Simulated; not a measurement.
## Run report: AlGaN2, geometry relaxation (part 1 of 2)

The run: geometry relaxation of AlGaN2 (Pmn2₁, 8 atoms in the cell). Method and program: DFT PBEsol, scalar-relativistic, plane waves, PAW, no spin polarisation.

The structure was built on a prototype by a generator; it need not be a known phase. Figures and captions count atoms from 1; the log counts them from 0 in places.

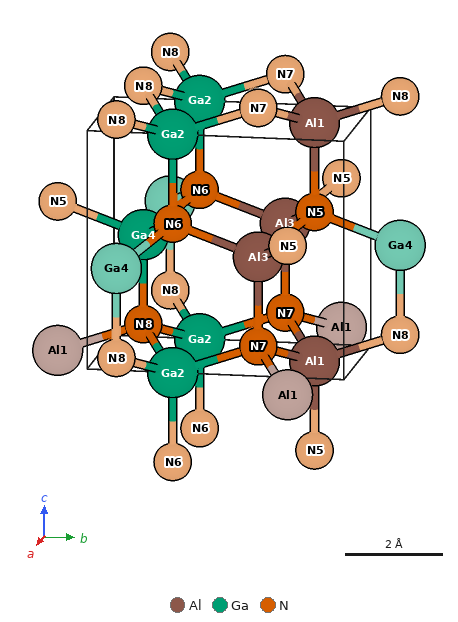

**Figure 1.** The starting structure (ball-and-stick view of the cell of the calculation, set on other vectors, seen slightly off an axis; neighbours outside the cell are drawn fainter; atoms are numbered from 1 in the order of the input). Near neighbours in the crystal (not all of them lie inside the picture): Al has 4 N at 1.91 to 1.92 Å; Ga has 4 N at 1.91 to 1.92 Å; N has 3 Al at 1.91 to 1.92 Å and 1 Ga at 1.92 Å; N has 1 Al at 1.92 Å and 3 Ga at 1.91 to 1.92 Å.

**Input file**
```yaml
crystal:
  lattice:
    - [-3.13864725, 0.0, 0.0]
    - [0.0, 0.0, -5.09882128]
    - [0.0, -5.4362965, 0.0]
  atoms:
    - { symbol: Al, position: [0.5, 0.0, 0.16666667] }
    - { symbol: Ga, position: [0.0, 0.0, 0.66666667] }
    - { symbol: Al, position: [1.0, 0.5, 0.33333333] }
    - { symbol: Ga, position: [0.5, 0.5, 0.83333333] }
    - { symbol: "N", position: [0.5, 0.625, 0.16666667] }
    - { symbol: "N", position: [0.0, 0.625, 0.66666667] }
    - { symbol: "N", position: [1.0, 0.125, 0.33333333] }
    - { symbol: "N", position: [0.5, 0.125, 0.83333333] }
basis:
  ecutwfc: 420
kpoints:
  mp_grid: { grid: [6, 4, 4] }
hamiltonian:
  xc: pbesol
scf:
  occupations: { method: gaussian, width: 0.1 }
output:
  forces: true
  stress: true
  eigenvalues: true
relax:
  adjacent_minimum: "off"
  f_tol: 0.05
  max_steps: 80
  cell: { stress_tol: 0.5 }
```

Run on 2 threads of Arm Neoverse V2, 112 GiB of memory available, shared host.

Run as:
```bash
dft run input.yaml --threads 2 --pin off --max-ram 5120MiB --backend cpu --events-out ev --progress --plain --runs-dir out
```

**The program's output**
```
Engine: dft, aarch64-unknown-linux-gnu
Pseudopotentials: kind: paw
Pseudopotential: Al, paw, valence charge 3, recommended cutoff 420 eV (normal), Al.paw
Pseudopotential: Ga, paw, valence charge 13, recommended cutoff 420 eV (normal), Ga.paw
Pseudopotential: N, paw, valence charge 5, recommended cutoff 420 eV (normal), N.paw
Functional definition: PBEsol
  exchange = pbesol_x
  correlation = pbesol_c
Crystal: 8 atoms, lattice volume = 86.999 Å³
Basis set: ecut = 420 eV, 1701 PW (Γ), exchange–correlation on 48×72×80 points (8 copies of the dense FFT grid, shifted against one another)
Bands: 34, of which v1, the nominal top of the filled ones, is band 26 counted from 1 (25 counted from 0)
Symmetry: 4 space group operations
Space group: Pmn21 (ITA 31), of the structure as read, at distance tolerance 4.4e-5 Å
k-points: 36 of 96 (time reversal used)
Non-local potential: Al, projectors of the file, l = 0: 2, l = 1: 2, l = 2: 1
Non-local potential: Ga, projectors of the file, l = 0: 2, l = 1: 2, l = 2: 3, l = 3: 1
Non-local potential: N, projectors of the file, l = 0: 2, l = 1: 2, l = 2: 1
PAW form: soft (Blöchl's): semilocal exchange-correlation on the pseudo side does not see the compensation charge
PAW frozen core: Al, regenerated for the run's functional, and the local potential with it (the file was generated under x = pbe(κ = 0.804, μ = 0.2195149727645171), c = pbe(β = 0.06672455060314922))
PAW frozen core: Ga, regenerated for the run's functional, and the local potential with it (the file was generated under x = pbe(κ = 0.804, μ = 0.2195149727645171), c = pbe(β = 0.06672455060314922))
PAW frozen core: N, regenerated for the run's functional, and the local potential with it (the file was generated under x = pbe(κ = 0.804, μ = 0.2195149727645171), c = pbe(β = 0.06672455060314922))
PAW one-centre angular grid: Al, 110 points (default); XC on 64 Gauss nodes
PAW one-centre angular grid: Ga, 590 points (default); XC on 64 Gauss nodes
PAW one-centre angular grid: N, 110 points (default); XC on 64 Gauss nodes
Initial density: superposition of atomic densities (neutral atoms: chi_scale 0, normalization atom), corrected by the library's trained network
Initial wavefunctions: pseudopotential atomic-orbital guess
Functional: x = pbesol(κ = 0.804, μ = 0.12345679012345678), c = pbesol(β = 0.046)
SCF iter   1: F=—  HF=-10057.514728 eV  |F-HF|=—  |Δ(HF+E_count)|=         —  Δρ=1.15e-2  dr2=1.18e-1  ethr=1.77e-3  ⟨swp⟩=6.0  Hψ=5263  notcnv=0
preconditioner: auto → Resta (q_TF=auto, 2.504 Å⁻¹)  ε∞=4.4  [insulator: Δε(μ)=2.835 eV  Ē_g=15.572 eV  σ=0.100 eV  W_gap=1.00  n_scr=22 (ndim 8)  ℏωp=28.7 eV  f_vac=0.000  D(μ)=0.00/eV (n_scr^D=0)  ε∞_Penn≈4.4]
SCF iter   2: F=—  HF=-10057.480849 eV  |F-HF|=—  |Δ(HF+E_count)|=   3.39e-2  Δρ=1.83e-3  dr2=3.52e-3  ethr=2.27e-4  ⟨swp⟩=2.2  Hψ=2057  notcnv=0  defer=94
SCF iter   3: F=—  HF=-10057.480249 eV  |F-HF|=—  |Δ(HF+E_count)|=   5.99e-4  Δρ=9.06e-4  dr2=8.49e-4  ethr=6.78e-6  ⟨swp⟩=2.3  Hψ=1544  notcnv=0  defer=94
SCF iter   4: F=—  HF=-10057.480111 eV  |F-HF|=—  |Δ(HF+E_count)|=   1.39e-4  Δρ=2.05e-4  dr2=3.49e-5  ethr=1.63e-6  ⟨swp⟩=2.5  Hψ=1898  notcnv=0  defer=94
SCF iter   5: F=—  HF=-10057.479956 eV  |F-HF|=—  |Δ(HF+E_count)|=   1.54e-4  Δρ=1.10e-4  dr2=7.95e-6  ethr=6.70e-8  ⟨swp⟩=2.0  Hψ=2038  notcnv=0  defer=94
SCF iter   6: F=—  HF=-10057.479957 eV  |F-HF|=—  |Δ(HF+E_count)|=   6.20e-7  Δρ=2.24e-5  dr2=4.99e-7  ethr=1.53e-8  ⟨swp⟩=3.0  Hψ=2225  notcnv=0  defer=94
SCF iter   7: F=-10057.479957 eV  HF=-10057.479957 eV  |F-HF|=4.53e-8  |Δ(HF+E_count)|=  3.64e-11  Δρ=9.94e-6  dr2=8.20e-8  ethr=1.92e-10  ⟨swp⟩=9.2  Hψ=5507  notcnv=0
SCF 1 converged in 7 iterations: F = -10057.479957 eV  dr2 = 8.20e-8
  greatest PAW one-centre occupation: 0.996 electrons in one spin orbital (limit 2), on the Ga atom at site 3 (counted from 0), in its partial waves of l = 2
relax step   1: F+E_penalty+E_count = -10057.47995672 eV  Δ(F+E_penalty+E_count) = +0.000e0 eV  max|allowed force component| = 8.671e-1 eV/Å  Δτ_max = 0.0000 Å  P = +1.133 GPa  Ω = 86.999 Å³  (7 SCF iters, dr2 threshold 1.00e-7 eV, accepted)
Crystal: 8 atoms, lattice volume = 87.270 Å³
Initial density: handed on by an earlier stage of this run
Initial wavefunctions: those handed on with the density
iter 1 solved again at ethr=2.20e-5 eV; its pass at ethr=3.10e-3 eV (dr2=1.14e-2 eV) is discarded
SCF iter   1: F=—  HF=-10057.551353 eV  |F-HF|=—  |Δ(HF+E_count)|=         —  Δρ=3.60e-3  dr2=1.20e-2  ethr=2.20e-5  ⟨swp⟩=1.0  Hψ=4978  notcnv=0
preconditioner: auto → Resta (q_TF=auto, 2.503 Å⁻¹)  ε∞=4.4  [insulator: Δε(μ)=2.865 eV  Ē_g=15.550 eV  σ=0.100 eV  W_gap=1.00  n_scr=22 (ndim 8)  ℏωp=28.7 eV  f_vac=0.000  D(μ)=0.00/eV (n_scr^D=0)  ε∞_Penn≈4.4]
SCF iter   2: F=—  HF=-10057.548224 eV  |F-HF|=—  |Δ(HF+E_count)|=   3.13e-3  Δρ=1.71e-3  dr2=2.73e-3  ethr=2.20e-5  ⟨swp⟩=2.4  Hψ=1537  notcnv=0
SCF iter   3: F=—  HF=-10057.547403 eV  |F-HF|=—  |Δ(HF+E_count)|=   8.20e-4  Δρ=5.27e-4  dr2=2.31e-4  ethr=5.25e-6  ⟨swp⟩=2.0  Hψ=1645  notcnv=0
SCF iter   4: F=—  HF=-10057.547279 eV  |F-HF|=—  |Δ(HF+E_count)|=   1.24e-4  Δρ=1.27e-4  dr2=1.54e-5  ethr=4.45e-7  ⟨swp⟩=2.8  Hψ=2150  notcnv=0
SCF iter   5: F=—  HF=-10057.547278 eV  |F-HF|=—  |Δ(HF+E_count)|=   1.49e-6  Δρ=6.16e-5  dr2=3.09e-6  ethr=2.97e-8  ⟨swp⟩=2.0  Hψ=2006  notcnv=0
SCF iter   6: F=-10057.547277 eV  HF=-10057.547277 eV  |F-HF|=1.26e-7  |Δ(HF+E_count)|=   9.17e-7  Δρ=1.61e-5  dr2=2.23e-7  ethr=1.54e-9  ⟨swp⟩=6.1  Hψ=5393  notcnv=0
SCF 2 converged in 6 iterations: F = -10057.547277 eV  dr2 = 2.23e-7
  greatest PAW one-centre occupation: 0.995 electrons in one spin orbital (limit 2), on the Ga atom at site 3 (counted from 0), in its partial waves of l = 2
relax step   2: F+E_penalty+E_count = -10057.54727653 eV  Δ(F+E_penalty+E_count) = -6.732e-2 eV  max|allowed force component| = 4.382e-1 eV/Å  Δτ_max = 0.0265 Å  P = +0.227 GPa  Ω = 87.270 Å³  energy of the carried Pulay correction = -8.869e-4 eV  (6 SCF iters, dr2 threshold 8.00e-7 eV, accepted)
Crystal: 8 atoms, lattice volume = 87.235 Å³
iter 1 solved again at ethr=1.93e-5 eV; its pass at ethr=3.10e-3 eV (dr2=1.00e-2 eV) is discarded
SCF iter   1: F=—  HF=-10057.573188 eV  |F-HF|=—  |Δ(HF+E_count)|=         —  Δρ=2.99e-3  dr2=1.07e-2  ethr=1.93e-5  ⟨swp⟩=1.0  Hψ=4967  notcnv=0
preconditioner: auto → Resta (q_TF=auto, 2.503 Å⁻¹)  ε∞=4.4  [insulator: Δε(μ)=2.867 eV  Ē_g=15.546 eV  σ=0.100 eV  W_gap=1.00  n_scr=22 (ndim 8)  ℏωp=28.7 eV  f_vac=0.000  D(μ)=0.00/eV (n_scr^D=0)  ε∞_Penn≈4.4]
SCF iter   2: F=—  HF=-10057.570270 eV  |F-HF|=—  |Δ(HF+E_count)|=   2.92e-3  Δρ=1.49e-3  dr2=2.62e-3  ethr=1.93e-5  ⟨swp⟩=2.2  Hψ=1651  notcnv=0
SCF iter   3: F=—  HF=-10057.569406 eV  |F-HF|=—  |Δ(HF+E_count)|=   8.64e-4  Δρ=3.66e-4  dr2=9.27e-5  ethr=5.03e-6  ⟨swp⟩=2.0  Hψ=1666  notcnv=0
SCF iter   4: F=—  HF=-10057.569337 eV  |F-HF|=—  |Δ(HF+E_count)|=   6.91e-5  Δρ=1.01e-4  dr2=5.38e-6  ethr=1.78e-7  ⟨swp⟩=2.0  Hψ=2151  notcnv=0
SCF iter   5: F=—  HF=-10057.569337 eV  |F-HF|=—  |Δ(HF+E_count)|=   2.62e-7  Δρ=4.38e-5  dr2=1.39e-6  ethr=1.54e-9  ⟨swp⟩=6.6  Hψ=5501  notcnv=0
SCF iter   6: F=-10057.569336 eV  HF=-10057.569336 eV  |F-HF|=2.98e-10  |Δ(HF+E_count)|=   4.29e-7  Δρ=1.10e-5  dr2=9.40e-8  ethr=1.54e-9  ⟨swp⟩=5.0  Hψ=5032  notcnv=0
SCF 3 converged in 6 iterations: F = -10057.569336 eV  dr2 = 9.40e-8
  greatest PAW one-centre occupation: 0.995 electrons in one spin orbital (limit 2), on the Ga atom at site 1 (counted from 0), in its partial waves of l = 2
relax step   3: F+E_penalty+E_count = -10057.56933636 eV  Δ(F+E_penalty+E_count) = -2.206e-2 eV  max|allowed force component| = 5.673e-2 eV/Å  Δτ_max = 0.0235 Å  P = +0.197 GPa  Ω = 87.235 Å³  energy of the carried Pulay correction = -7.727e-4 eV  (6 SCF iters, dr2 threshold 8.00e-7 eV, accepted)
Crystal: 8 atoms, lattice volume = 87.319 Å³
iter 1 solved again at ethr=4.10e-7 eV; its pass at ethr=3.10e-3 eV (dr2=2.13e-4 eV) is discarded
SCF iter   1: F=—  HF=-10057.569723 eV  |F-HF|=—  |Δ(HF+E_count)|=         —  Δρ=5.56e-4  dr2=2.23e-4  ethr=4.10e-7  ⟨swp⟩=2.6  Hψ=5394  notcnv=0
preconditioner: auto → Resta (q_TF=auto, 2.502 Å⁻¹)  ε∞=4.4  [insulator: Δε(μ)=2.869 eV  Ē_g=15.556 eV  σ=0.100 eV  W_gap=1.00  n_scr=22 (ndim 8)  ℏωp=28.7 eV  f_vac=0.000  D(μ)=0.00/eV (n_scr^D=0)  ε∞_Penn≈4.4]
SCF iter   2: F=—  HF=-10057.569666 eV  |F-HF|=—  |Δ(HF+E_count)|=   5.71e-5  Δρ=2.65e-4  dr2=5.20e-5  ethr=4.10e-7  ⟨swp⟩=2.4  Hψ=1905  notcnv=0
SCF iter   3: F=—  HF=-10057.569632 eV  |F-HF|=—  |Δ(HF+E_count)|=   3.39e-5  Δρ=7.12e-5  dr2=4.41e-6  ethr=1.00e-7  ⟨swp⟩=2.7  Hψ=2102  notcnv=0
SCF iter   4: F=—  HF=-10057.569631 eV  |F-HF|=—  |Δ(HF+E_count)|=   8.56e-7  Δρ=2.29e-5  dr2=4.88e-7  ethr=8.47e-9  ⟨swp⟩=2.0  Hψ=2042  notcnv=0
SCF iter   5: F=-10057.569631 eV  HF=-10057.569631 eV  |F-HF|=1.32e-7  |Δ(HF+E_count)|=   5.17e-8  Δρ=1.11e-5  dr2=7.01e-8  ethr=3.87e-10  ⟨swp⟩=5.6  Hψ=5022  notcnv=0
SCF 4 converged in 5 iterations: F = -10057.569631 eV  dr2 = 7.01e-8
relax step   4: F+E_penalty+E_count = -10057.56963068 eV  Δ(F+E_penalty+E_count) = -2.943e-4 eV  max|allowed force component| = 6.904e-3 eV/Å  Δτ_max = 0.0042 Å  P = -0.007 GPa  Ω = 87.319 Å³  energy of the carried Pulay correction = -1.047e-3 eV  (5 SCF iters, dr2 threshold 2.01e-7 eV, accepted)
Initial wavefunctions: pseudopotential atomic-orbital guess (no wavefunctions were taken with the density)
iter 1 solved again at ethr=4.24e-8 eV; its pass at ethr=3.10e-3 eV (dr2=2.20e-5 eV) is discarded
SCF iter   1: F=—  HF=-10057.570736 eV  |F-HF|=—  |Δ(HF+E_count)|=         —  Δρ=1.34e-4  dr2=5.52e-7  ethr=4.24e-8  ⟨swp⟩=3.0  Hψ=8683  notcnv=0
preconditioner: auto → Resta (q_TF=auto, 2.502 Å⁻¹)  ε∞=4.4  [insulator: Δε(μ)=2.870 eV  Ē_g=15.555 eV  σ=0.100 eV  W_gap=1.00  n_scr=22 (ndim 8)  ℏωp=28.7 eV  f_vac=0.000  D(μ)=0.00/eV (n_scr^D=0)  ε∞_Penn≈4.4]
SCF iter   2: F=—  HF=-10057.570752 eV  |F-HF|=—  |Δ(HF+E_count)|=   1.56e-5  Δρ=6.73e-5  dr2=1.22e-7  ethr=1.06e-9  ⟨swp⟩=2.1  Hψ=2133  notcnv=0
SCF iter   3: F=—  HF=-10057.570763 eV  |F-HF|=—  |Δ(HF+E_count)|=   1.10e-5  Δρ=1.76e-5  dr2=1.66e-8  ethr=2.34e-10  ⟨swp⟩=2.1  Hψ=2131  notcnv=0
SCF iter   4: F=-10057.570763 eV  HF=-10057.570763 eV  |F-HF|=6.29e-10  |Δ(HF+E_count)|=   7.57e-7  Δρ=1.11e-6  dr2=1.03e-9  ethr=1.54e-11  ⟨swp⟩=5.2  Hψ=4827  notcnv=0
SCF 5 converged in 4 iterations: F = -10057.570763 eV  dr2 = 1.03e-9
relax step   5: F+E_penalty+E_count = -10057.57076336 eV  Δ(F+E_penalty+E_count) = -1.133e-3 eV  max|allowed force component| = 6.981e-3 eV/Å  Δτ_max = 0.0000 Å  P = +0.013 GPa  Ω = 87.319 Å³  stress off target by 8.51e-2 GPa  SCF on the basis re-selected at this cell (its energy is not comparable with the rows above)  (4 SCF iters)
```

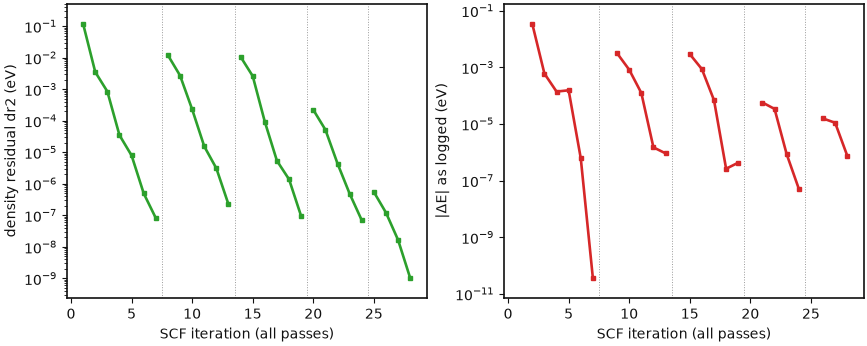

**Figure 2.** Convergence of the self-consistent field: density residual dr2 and size of the energy change against the SCF iteration. The dotted lines part the SCF passes of the relaxation: geometry steps, rejected trials and re-solves on a re-selected basis. The 5 passes take 4 to 7 iterations each, 28 in all.

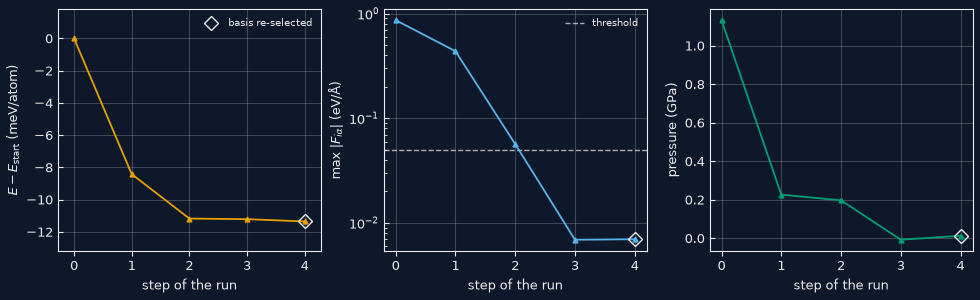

**Figure 3.** Progress of the relaxation, step by step (the first geometry is step 0 here and step 1 in the log).

Run time: the PBEsol cell relaxation behind this (8 atoms in its input) needed 26 s of wall time on 2 threads of Arm Neoverse V2. The machine was shared, and the program was a development build.
